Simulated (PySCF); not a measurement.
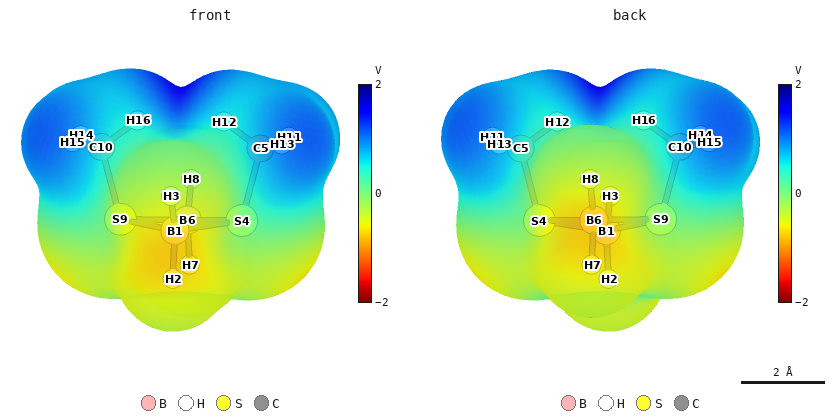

The picture shows: C2H10B2S2. The molecular electrostatic potential painted on the density surface at 0.002 e/bohr³, seen from the front and from behind; red is negative and blue positive.

Geometry: PBE0-D3(BJ)/def2-SVP.

Computed with PySCF, PBE0/def2-SVPD, SCF density, gas phase.

The calculation's input:

```
{"job": {"kind": "uv", "xc": "PBE0", "basis": "def2-SVPD", "ip": true, "nstates": 10}, "charge": 0, "multiplicity": 1}
B     -0.746717     0.267668     1.471233
H     -1.694195     0.155350     2.216147
H      0.222383     0.865972     1.888221
S     -0.287949    -1.519532     0.813710
C      1.477377    -1.429606     0.426275
B     -1.186124    -0.856089    -0.795757
H     -2.285011    -1.361739    -0.842023
H     -0.487392    -0.951896    -1.782460
S     -1.405212     1.003453    -0.220631
C      0.010223     1.877131    -0.933404
H      1.725162    -2.268833    -0.237099
H      1.734193    -0.483356    -0.062721
H      2.038489    -1.524524     1.365402
H     -0.200437     2.056831    -1.995952
H      0.116417     2.837702    -0.411947
H      0.934443     1.297527    -0.832574
```

Command:

```sh
OMP_NUM_THREADS=1 python probes_run.py task.json out
```

Where is the surface potential most negative and most positive?

The most negative region (about −0.8 V, or −18 kcal/mol for a unit charge) lies over H3, the most positive (about +1.5 V, or +35 kcal/mol for a unit charge) over H12 and H16.

What dipole moment does the calculation give?

Its dipole moment is 3.30 D.

Cost: the TDDFT PBE0/def2-SVPD run behind this (16 atoms in its input) took 1.7 min of wall time on one thread of Arm Neoverse V2, with a peak memory of 1 GiB. The host was shared with other jobs.
